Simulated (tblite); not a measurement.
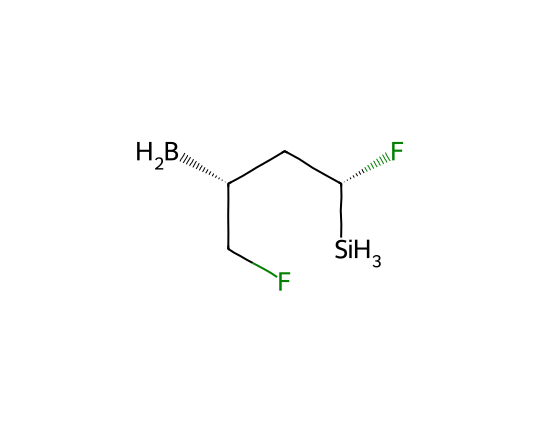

Simulated data, not a measurement (program: tblite).

2D structure.

Question: Transcribe the drawing into SMILES.

Answer: B[C@@H](CF)C[C@H](F)[SiH3]

Question: Give the formula, hydrogens included.

Answer: C4H11BF2Si.

Question: An optimisation with GFN2-xTB gave a structure of which point group?

Answer: C1.

The GFN2-xTB harmonic vibrations run behind this (19 atoms in its input) needed 2.5 s of wall time on one thread of AMD EPYC, with a peak memory of 0.18 GiB. The host was shared with other jobs, which can slow a run.
